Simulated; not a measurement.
# Single-point calculation, with input and output: V$_{2}$CoO$_{4}$ (part 1 of 3)

- system: V$_{2}$CoO$_{4}$ (C2/m, 14 atoms in the cell)
- method: DFT PBE+U, scalar-relativistic, plane waves, PAW, Ueff = 3.25 eV on V d; Ueff = 3.3 eV on Co d, spin-polarised

Figures and captions count atoms from 1; the log counts them from 0 in places.

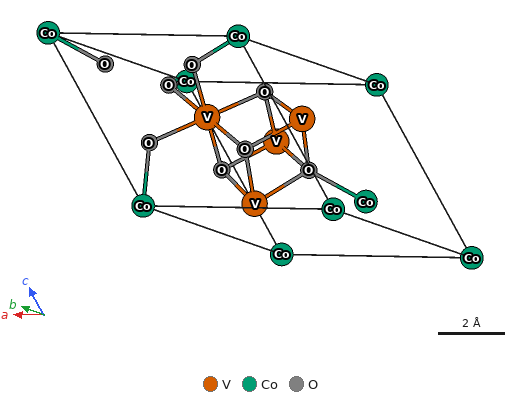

**Figure 1.** The structure as given in the input (ball-and-stick view of the reduced cell, seen at an oblique angle).

**Input file**
```yaml
crystal:
  lattice:
    - [0.0055466032, 4.2736416205, 4.26721253]
    - [4.2861727667, -0.0069845429, 4.2797395864]
    - [4.2791882237, 4.2791882238, 0.0]
  atoms:
    - { symbol: V, position: [0.625, 0.625, 0.625], spin: 2.0 }
    - { symbol: V, position: [0.125, 0.625, 0.625], spin: 2.0 }
    - { symbol: V, position: [0.625, 0.625, 0.125], spin: 2.0 }
    - { symbol: V, position: [0.625, 0.125, 0.625], spin: -2.0 }
    - { symbol: Co, position: [0.2500247836, 0.2502746102, 0.2498503031], spin: 3.0 }
    - { symbol: Co, position: [-2.47836e-05, -0.0002746102, 0.0001496969], spin: 3.0 }
    - { symbol: O, position: [0.3882416479, 0.3832683247, 0.3868634431] }
    - { symbol: O, position: [0.4067154865, 0.8592491027, 0.8670177054] }
    - { symbol: O, position: [0.3882416479, 0.3832683247, 0.8416265843] }
    - { symbol: O, position: [0.8667683569, 0.4062007243, 0.8635154594] }
    - { symbol: O, position: [0.8432845135, 0.3907508973, 0.3829822946] }
    - { symbol: O, position: [0.8617583521, 0.8667316753, 0.8631365569] }
    - { symbol: O, position: [0.3832316431, 0.8437992757, 0.3864845406] }
    - { symbol: O, position: [0.8617583521, 0.8667316753, 0.4083734157] }
basis:
  ecutwfc: 420
  ecutrho_ratio: 4
kpoints:
  mp_grid: { grid: [3, 3, 3] }
hamiltonian:
  xc: pbe
  hubbard:
    sites:
      - { species: V, l: d, u_eff: 3.25 }
      - { species: Co, l: d, u_eff: 3.3 }
scf:
  occupations: { method: gaussian, width: 0.05 }
output:
  forces: true
  stress: true
  eigenvalues: true
  populations: true
  hubbard: { sites: [{ species: V, l: d }, { species: Co, l: d }] }
magnetization:
  spin_polarized: true
```

Launch command:
```bash
dft run input.yaml --threads 4 --pin off --max-ram 10240MiB --backend cpu --events-out ev --progress --plain --runs-dir out
```

**What the program printed**
```
V: projections on atomic orbitals take those of the free atom [Ne] 3s2 3p6 3d3 4s2, of charge +0.00 (hamiltonian.pseudopotentials.projection_atoms); the dataset's partial waves leave at most 5.8e-7 of an orbital's norm unspanned inside its sphere
Co: projections on atomic orbitals take those of the free atom [Ne] 3s2 3p6 3d7 4s2, of charge +0.00 (hamiltonian.pseudopotentials.projection_atoms); the dataset's partial waves leave at most 1.4e-6 of an orbital's norm unspanned inside its sphere
O: projections on atomic orbitals take those of the free atom [He] 2s2 2p4, of charge +0.00 (hamiltonian.pseudopotentials.projection_atoms); the dataset's partial waves leave at most 1.9e-8 of an orbital's norm unspanned inside its sphere
Engine: dft, x86_64-unknown-linux-gnu
Pseudopotentials: kind: paw
Pseudopotential: V, paw, valence charge 13, recommended cutoff 420 eV (normal), V.paw
Pseudopotential: Co, paw, valence charge 17, recommended cutoff 420 eV (normal), Co.paw
Pseudopotential: O, paw, valence charge 6, recommended cutoff 420 eV (normal), O.paw
Functional definition: PBE
  parameter kappa = 0.804
  parameter beta = 0.06672455060314922
  exchange = pbe_x(kappa = kappa, mu = beta*pi^2/3)
  correlation = pbe_c(beta = beta)
Crystal: 14 atoms, lattice volume = 156.559 Å³
Basis set: ecut = 420 eV, 3105 PW (Γ), exchange–correlation on 90×90×90 points (8 copies of the dense FFT grid, shifted against one another)
Bands: 89, of which v1, the nominal top of the filled ones, is band 67 counted from 1 (66 counted from 0)
Symmetry: 4 space group operations
Space group: C2/m (ITA 12), of the structure as read, at distance tolerance 5.4e-5 Å
Magnetic group: BNS 12.58 (UNI 65), of the structure as read, at distance tolerance 5.4e-5 Å
k-points: 10 of 27
Non-local potential: V, projectors of the file, l = 0: 3, l = 1: 2, l = 2: 3, l = 3: 1
Non-local potential: Co, projectors of the file, l = 0: 3, l = 1: 2, l = 2: 3, l = 3: 1
Non-local potential: O, projectors of the file, l = 0: 2, l = 1: 2, l = 2: 1
PAW form: soft (Blöchl's): semilocal exchange-correlation on the pseudo side does not see the compensation charge
PAW one-centre angular grid: V, 590 points (default); XC on 64 Gauss nodes
PAW one-centre angular grid: Co, 590 points (default); XC on 64 Gauss nodes
PAW one-centre angular grid: O, 110 points (default); XC on 64 Gauss nodes
Initial density: superposition of atomic densities (chi_scale 0.1, normalization cell, long waves kept (reshape's long-wave potential 0.01 eV rms))
Starting moments: Σ|m| = 14 μB on 6 of 14 sites
Initial wavefunctions: pseudopotential atomic-orbital guess
Functional: x = pbe(κ = 0.804, μ = 0.2195149727645171), c = pbe(β = 0.06672455060314922)
SCF iter   1: F=—  HF=-26438.436341 eV  |F-HF|=—  |Δ(HF+E_count)|=         —  Δρ=3.21e-1 (↑8.19e-2 ↓3.21e-1)  dr2=1.90e2  dr2_m=3.13e1  M=1.995 μB ∫|m|=5.759 μB  β_m=0.30  ethr=3.10e-3  ⟨swp⟩=5.5  Hψ=5531  notcnv=0  defer=34
preconditioner: auto → Resta (q_TF=auto, 2.658 Å⁻¹)  ε∞=9.5  [insulator: Δε(μ)=0.054 eV  Ē_g=9.449 eV  σ=0.050 eV  W_gap=0.50  n_scr=58 (ndim 8)  ℏωp=27.5 eV  f_vac=0.000  D(μ)=6.44/eV (n_scr^D=58)  ε∞_Penn≈9.5]
spin=Collinear: Resta preconditioning applied to the charge; magnetization (m = ρ↑ − ρ↓) channel mixes plain (no charge-response kernel on spin).
SCF iter   2: F=—  HF=-26458.178597 eV  |F-HF|=—  |Δ(HF+E_count)|=    1.97e1  Δρ=3.42e-1 (↑3.42e-1 ↓3.21e-1)  dr2=7.23e2  dr2_m=7.27e0  M=10.912 μB ∫|m|=16.951 μB  β_m=1.00  ethr=3.10e-3  ⟨swp⟩=4.5  Hψ=3963  notcnv=0  defer=245
preconditioner: auto → Kerker (q_TF=auto, 2.658 Å⁻¹)  [metal: Δε(μ)=0.003 eV  Ē_g=9.395 eV  σ=0.050 eV  W_gap=0.03  n_scr=58 (ndim 8)  ℏωp=27.5 eV  f_vac=0.000  D(μ)=24.62/eV (n_scr^D=410)]
spin=Collinear: Kerker preconditioning applied to the charge; magnetization (m = ρ↑ − ρ↓) channel mixes plain (no charge-response kernel on spin).
SCF iter   3: F=—  HF=-26431.905175 eV  |F-HF|=—  |Δ(HF+E_count)|=    2.63e1  Δρ=2.30e-1 (↑8.23e-2 ↓2.30e-1)  dr2=1.04e2  dr2_m=2.33e1  M=16.000 μB ∫|m|=21.395 μB  β_m=1.00  ethr=3.10e-3  ⟨swp⟩=3.0  Hψ=3968  notcnv=0  defer=210
SCF iter   4: F=—  HF=-26426.951642 eV  |F-HF|=—  |Δ(HF+E_count)|=    4.95e0  Δρ=1.68e-1 (↑1.00e-1 ↓1.68e-1)  dr2=2.21e1  dr2_m=2.21e1  M=7.059 μB ∫|m|=13.134 μB  β_m=0.30  ethr=3.10e-3  ⟨swp⟩=2.6  Hψ=3740  notcnv=0  defer=210
SCF iter   5: F=—  HF=-26432.757777 eV  |F-HF|=—  |Δ(HF+E_count)|=    5.81e0  Δρ=2.67e-1 (↑1.10e-1 ↓2.67e-1)  dr2=1.08e2  dr2_m=3.63e1  M=3.547 μB ∫|m|=7.800 μB  β_m=0.30  ethr=3.10e-3  ⟨swp⟩=2.0  Hψ=2279  notcnv=0  defer=249
SCF iter   6: F=—  HF=-26435.483009 eV  |F-HF|=—  |Δ(HF+E_count)|=    2.73e0  Δρ=2.06e-1 (↑9.28e-2 ↓2.06e-1)  dr2=1.13e2  dr2_m=1.23e1  M=16.000 μB ∫|m|=21.226 μB  β_m=1.00  ethr=3.10e-3  ⟨swp⟩=3.4  Hψ=3657  notcnv=0  defer=261
SCF iter   7: F=—  HF=-26434.149661 eV  |F-HF|=—  |Δ(HF+E_count)|=    1.33e0  Δρ=1.25e-1 (↑1.14e-1 ↓1.25e-1)  dr2=1.00e2  dr2_m=3.31e-1  M=16.000 μB ∫|m|=21.549 μB  β_m=1.00  ethr=3.10e-3  ⟨swp⟩=2.1  Hψ=3025  notcnv=0  defer=228
SCF iter   8: F=—  HF=-26433.422113 eV  |F-HF|=—  |Δ(HF+E_count)|=   7.28e-1  Δρ=1.05e-1 (↑1.05e-1 ↓1.04e-1)  dr2=8.06e1  dr2_m=1.28e-1  M=16.000 μB ∫|m|=21.480 μB  β_m=0.30  ethr=3.10e-3  ⟨swp⟩=2.0  Hψ=2543  notcnv=0  defer=227
Mixer restart at iter 8: flushing history
spin-set hold released at iteration 8 (site moments contracting): the magnetisation degrees of freedom join the quasi-Newton model from the next iteration; the mixer history was flushed
SCF iter   9: F=—  HF=-26438.102422 eV  |F-HF|=—  |Δ(HF+E_count)|=    4.68e0  Δρ=4.33e-1 (↑1.53e-1 ↓4.33e-1)  dr2=2.59e2  dr2_m=9.01e1  M=2.000 μB ∫|m|=5.157 μB  β_m=0.14  ethr=3.10e-3  ⟨swp⟩=3.8  Hψ=4770  notcnv=0  defer=213  recentre
SCF iter  10: F=—  HF=-26430.565612 eV  |F-HF|=—  |Δ(HF+E_count)|=    7.54e0  Δρ=8.13e-2 (↑8.13e-2 ↓7.67e-2)  dr2=4.97e1  dr2_m=1.69e-1  M=15.960 μB ∫|m|=20.843 μB  β_m=0.05  ethr=3.10e-3  ⟨swp⟩=2.6  Hψ=3606  notcnv=0  defer=293
SCF iter  11: F=—  HF=-26430.716448 eV  |F-HF|=—  |Δ(HF+E_count)|=   1.51e-1  Δρ=1.64e-1 (↑8.26e-2 ↓1.64e-1)  dr2=2.00e1  dr2_m=1.89e1  M=8.293 μB ∫|m|=12.761 μB  β_m=0.06  ethr=3.10e-3  ⟨swp⟩=2.0  Hψ=2714  notcnv=0  defer=222
SCF iter  12: F=—  HF=-26431.713414 eV  |F-HF|=—  |Δ(HF+E_count)|=   9.97e-1  Δρ=1.71e-1 (↑8.33e-2 ↓1.71e-1)  dr2=2.81e1  dr2_m=1.90e1  M=7.628 μB ∫|m|=12.172 μB  β_m=0.27  ethr=3.10e-3  ⟨swp⟩=1.6  Hψ=1825  notcnv=0  defer=226
SCF iter  13: F=—  HF=-26433.011694 eV  |F-HF|=—  |Δ(HF+E_count)|=    1.30e0  Δρ=1.99e-1 (↑8.07e-2 ↓1.99e-1)  dr2=5.26e1  dr2_m=2.14e1  M=6.759 μB ∫|m|=10.562 μB  β_m=0.24  ethr=3.10e-3  ⟨swp⟩=2.0  Hψ=1979  notcnv=0  defer=226
SCF iter  14: F=—  HF=-26433.827337 eV  |F-HF|=—  |Δ(HF+E_count)|=   8.16e-1  Δρ=1.57e-1 (↑7.18e-2 ↓1.57e-1)  dr2=3.95e1  dr2_m=1.29e1  M=6.668 μB ∫|m|=10.942 μB  β_m=0.42  ethr=3.10e-3  ⟨swp⟩=2.8  Hψ=1839  notcnv=0  defer=233
SCF iter  15: F=—  HF=-26434.421936 eV  |F-HF|=—  |Δ(HF+E_count)|=   5.95e-1  Δρ=1.16e-1 (↑6.04e-2 ↓1.16e-1)  dr2=2.80e1  dr2_m=6.73e0  M=6.084 μB ∫|m|=10.827 μB  β_m=0.49  ethr=3.10e-3  ⟨swp⟩=2.4  Hψ=2437  notcnv=0  defer=292
SCF iter  16: F=—  HF=-26434.903604 eV  |F-HF|=—  |Δ(HF+E_count)|=   4.82e-1  Δρ=1.19e-1 (↑6.03e-2 ↓1.19e-1)  dr2=3.03e1  dr2_m=6.67e0  M=6.026 μB ∫|m|=10.740 μB  β_m=0.43  ethr=3.10e-3  ⟨swp⟩=2.5  Hψ=1980  notcnv=0  defer=293
SCF iter  17: F=—  HF=-26435.202692 eV  |F-HF|=—  |Δ(HF+E_count)|=   2.99e-1  Δρ=1.16e-1 (↑5.48e-2 ↓1.16e-1)  dr2=2.83e1  dr2_m=6.01e0  M=6.000 μB ∫|m|=10.813 μB  β_m=0.26  ethr=3.10e-3  ⟨swp⟩=2.1  Hψ=1968  notcnv=0  defer=296
SCF iter  18: F=—  HF=-26434.078999 eV  |F-HF|=—  |Δ(HF+E_count)|=    1.12e0  Δρ=9.92e-2 (↑3.98e-2 ↓9.92e-2)  dr2=1.78e1  dr2_m=4.65e0  M=6.256 μB ∫|m|=11.066 μB  β_m=0.51  ethr=3.10e-3  ⟨swp⟩=2.5  Hψ=2914  notcnv=0  defer=299
SCF iter  19: F=—  HF=-26431.558097 eV  |F-HF|=—  |Δ(HF+E_count)|=    2.52e0  Δρ=5.01e-2 (↑3.51e-2 ↓5.01e-2)  dr2=3.80e0  dr2_m=1.20e0  M=9.404 μB ∫|m|=13.475 μB  β_m=0.49  ethr=3.10e-3  ⟨swp⟩=3.1  Hψ=3478  notcnv=0  defer=299
SCF iter  20: F=—  HF=-26434.203120 eV  |F-HF|=—  |Δ(HF+E_count)|=    2.65e0  Δρ=4.03e-2 (↑2.58e-2 ↓4.03e-2)  dr2=2.42e0  dr2_m=7.57e-1  M=9.987 μB ∫|m|=14.015 μB  β_m=0.77  ethr=2.84e-3  ⟨swp⟩=2.2  Hψ=2562  notcnv=0  defer=268
SCF iter  21: F=—  HF=-26434.999774 eV  |F-HF|=—  |Δ(HF+E_count)|=   7.97e-1  Δρ=3.08e-2 (↑2.12e-2 ↓3.08e-2)  dr2=1.58e0  dr2_m=5.42e-1  M=10.000 μB ∫|m|=14.057 μB  β_m=0.88  ethr=1.81e-3  ⟨swp⟩=3.1  Hψ=3678  notcnv=0  defer=264
SCF iter  22: F=—  HF=-26435.647798 eV  |F-HF|=—  |Δ(HF+E_count)|=   6.48e-1  Δρ=1.84e-2 (↑1.20e-2 ↓1.84e-2)  dr2=8.51e-1  dr2_m=1.37e-1  M=10.000 μB ∫|m|=14.053 μB  β_m=0.88  ethr=1.18e-3  ⟨swp⟩=2.9  Hψ=2834  notcnv=0  defer=273
SCF iter  23: F=—  HF=-26435.688376 eV  |F-HF|=—  |Δ(HF+E_count)|=   4.06e-2  Δρ=8.21e-3 (↑4.75e-3 ↓8.21e-3)  dr2=1.80e-1  dr2_m=2.85e-2  M=10.000 μB ∫|m|=14.058 μB  β_m=0.94  ethr=6.35e-4  ⟨swp⟩=2.9  Hψ=2443  notcnv=0  defer=280
SCF iter  24: F=—  HF=-26435.705003 eV  |F-HF|=—  |Δ(HF+E_count)|=   1.66e-2  Δρ=6.60e-3 (↑3.54e-3 ↓6.60e-3)  dr2=9.31e-2  dr2_m=2.04e-2  M=10.000 μB ∫|m|=14.036 μB  β_m=0.91  ethr=1.34e-4  ⟨swp⟩=2.0  Hψ=2213  notcnv=0  defer=286
SCF iter  25: F=—  HF=-26435.725631 eV  |F-HF|=—  |Δ(HF+E_count)|=   2.06e-2  Δρ=3.81e-3 (↑2.67e-3 ↓3.81e-3)  dr2=4.37e-2  dr2_m=6.57e-3  M=10.000 μB ∫|m|=14.031 μB  β_m=0.88  ethr=6.95e-5  ⟨swp⟩=2.0  Hψ=2310  notcnv=0  defer=286
SCF iter  26: F=—  HF=-26435.734919 eV  |F-HF|=—  |Δ(HF+E_count)|=   9.29e-3  Δρ=1.31e-3 (↑1.05e-3 ↓1.31e-3)  dr2=3.51e-3  dr2_m=8.84e-4  M=10.000 μB ∫|m|=14.023 μB  β_m=0.94  ethr=3.26e-5  ⟨swp⟩=2.5  Hψ=2411  notcnv=0  defer=286
SCF iter  27: F=—  HF=-26435.742753 eV  |F-HF|=—  |Δ(HF+E_count)|=   7.83e-3  Δρ=1.07e-3 (↑1.06e-3 ↓1.07e-3)  dr2=3.93e-3  dr2_m=4.49e-4  M=10.000 μB ∫|m|=14.018 μB  β_m=0.97  ethr=2.62e-6  ⟨swp⟩=2.0  Hψ=3376  notcnv=0  defer=284
SCF iter  28: F=—  HF=-26435.745011 eV  |F-HF|=—  |Δ(HF+E_count)|=   2.26e-3  Δρ=1.00e-3 (↑1.00e-3 ↓7.11e-4)  dr2=1.82e-3  dr2_m=2.44e-4  M=10.000 μB ∫|m|=14.023 μB  β_m=0.98  ethr=2.62e-6  ⟨swp⟩=2.0  Hψ=2998  notcnv=0  defer=284
SCF iter  29: F=—  HF=-26435.749618 eV  |F-HF|=—  |Δ(HF+E_count)|=   4.61e-3  Δρ=7.95e-4 (↑7.95e-4 ↓5.30e-4)  dr2=1.21e-3  dr2_m=2.01e-4  M=10.000 μB ∫|m|=14.017 μB  β_m=0.99  ethr=1.36e-6  ⟨swp⟩=2.0  Hψ=2961  notcnv=0  defer=285
SCF iter  30: F=—  HF=-26435.752629 eV  |F-HF|=—  |Δ(HF+E_count)|=   3.01e-3  Δρ=6.19e-4 (↑6.19e-4 ↓4.17e-4)  dr2=5.21e-4  dr2_m=1.57e-4  M=10.000 μB ∫|m|=14.018 μB  β_m=0.61  ethr=9.06e-7  ⟨swp⟩=2.0  Hψ=2968  notcnv=0  defer=285
SCF iter  31: F=—  HF=-26435.755419 eV  |F-HF|=—  |Δ(HF+E_count)|=   2.79e-3  Δρ=4.91e-4 (↑4.91e-4 ↓3.90e-4)  dr2=2.88e-4  dr2_m=1.32e-4  M=10.000 μB ∫|m|=14.017 μB  β_m=0.66  ethr=3.89e-7  ⟨swp⟩=2.0  Hψ=2900  notcnv=0  defer=285
SCF iter  32: F=—  HF=-26435.758521 eV  |F-HF|=—  |Δ(HF+E_count)|=   3.10e-3  Δρ=4.11e-4 (↑4.11e-4 ↓4.02e-4)  dr2=2.23e-4  dr2_m=1.09e-4  M=10.000 μB ∫|m|=14.016 μB  β_m=0.78  ethr=2.15e-7  ⟨swp⟩=2.1  Hψ=2932  notcnv=0  defer=285
SCF iter  33: F=—  HF=-26435.762517 eV  |F-HF|=—  |Δ(HF+E_count)|=   4.00e-3  Δρ=4.50e-4 (↑3.34e-4 ↓4.50e-4)  dr2=1.99e-4  dr2_m=1.03e-4  M=10.000 μB ∫|m|=14.014 μB  β_m=1.00  ethr=1.67e-7  ⟨swp⟩=3.0  Hψ=3348  notcnv=0  defer=285
SCF iter  34: F=—  HF=-26435.764845 eV  |F-HF|=—  |Δ(HF+E_count)|=   2.33e-3  Δρ=4.98e-4 (↑2.67e-4 ↓4.98e-4)  dr2=1.65e-4  dr2_m=1.07e-4  M=10.000 μB ∫|m|=14.013 μB  β_m=1.00  ethr=1.48e-7  ⟨swp⟩=2.1  Hψ=2952  notcnv=0  defer=285
SCF iter  35: F=—  HF=-26435.765714 eV  |F-HF|=—  |Δ(HF+E_count)|=   8.69e-4  Δρ=5.13e-4 (↑2.26e-4 ↓5.13e-4)  dr2=1.77e-4  dr2_m=1.03e-4  M=10.000 μB ∫|m|=14.013 μB  β_m=1.00  ethr=1.23e-7  ⟨swp⟩=2.0  Hψ=2829  notcnv=0  defer=285
SCF iter  36: F=—  HF=-26435.766950 eV  |F-HF|=—  |Δ(HF+E_count)|=   1.24e-3  Δρ=5.34e-4 (↑1.95e-4 ↓5.34e-4)  dr2=1.52e-4  dr2_m=1.09e-4  M=10.000 μB ∫|m|=14.012 μB  β_m=1.00  ethr=1.23e-7  ⟨swp⟩=2.0  Hψ=2861  notcnv=0  defer=285
SCF iter  37: F=—  HF=-26435.767309 eV  |F-HF|=—  |Δ(HF+E_count)|=   3.59e-4  Δρ=5.44e-4 (↑1.88e-4 ↓5.44e-4)  dr2=1.51e-4  dr2_m=1.12e-4  M=10.000 μB ∫|m|=14.012 μB  β_m=1.00  ethr=1.14e-7  ⟨swp⟩=2.0  Hψ=2165  notcnv=0  defer=285
SCF iter  38: F=—  HF=-26435.767170 eV  |F-HF|=—  |Δ(HF+E_count)|=   1.39e-4  Δρ=5.41e-4 (↑1.91e-4 ↓5.41e-4)  dr2=1.49e-4  dr2_m=1.11e-4  M=10.000 μB ∫|m|=14.012 μB  β_m=1.00  ethr=1.13e-7  ⟨swp⟩=1.0  Hψ=1492  notcnv=0  defer=285
SCF iter  39: F=—  HF=-26435.767454 eV  |F-HF|=—  |Δ(HF+E_count)|=   2.84e-4  Δρ=5.45e-4 (↑1.83e-4 ↓5.45e-4)  dr2=1.44e-4  dr2_m=1.12e-4  M=10.000 μB ∫|m|=14.012 μB  β_m=1.00  ethr=1.12e-7  ⟨swp⟩=2.0  Hψ=1744  notcnv=0  defer=285
SCF iter  40: F=—  HF=-26435.767687 eV  |F-HF|=—  |Δ(HF+E_count)|=   2.33e-4  Δρ=5.51e-4 (↑1.81e-4 ↓5.51e-4)  dr2=1.51e-4  dr2_m=1.13e-4  M=10.000 μB ∫|m|=14.011 μB  β_m=0.49  ethr=1.08e-7  ⟨swp⟩=1.4  Hψ=1580  notcnv=0  defer=285
SCF iter  41: F=—  HF=-26435.767453 eV  |F-HF|=—  |Δ(HF+E_count)|=   2.33e-4  Δρ=5.45e-4 (↑1.81e-4 ↓5.45e-4)  dr2=1.44e-4  dr2_m=1.12e-4  M=10.000 μB ∫|m|=14.012 μB  β_m=0.37  ethr=1.08e-7  ⟨swp⟩=1.8  Hψ=1636  notcnv=0  defer=285
SCF iter  42: F=—  HF=-26435.767305 eV  |F-HF|=—  |Δ(HF+E_count)|=   1.48e-4  Δρ=5.43e-4 (↑1.79e-4 ↓5.43e-4)  dr2=1.43e-4  dr2_m=1.11e-4  M=10.000 μB ∫|m|=14.012 μB  β_m=0.42  ethr=1.08e-7  ⟨swp⟩=1.9  Hψ=2077  notcnv=0  defer=285
```

Run time: the PBE+U single point behind this (14 atoms in its input) needed 2.6 min (wall time) on 4 threads of Intel Xeon at 2.7 GHz, with a peak memory of 1.7 GiB. The host was shared with other jobs. The program was a development build.
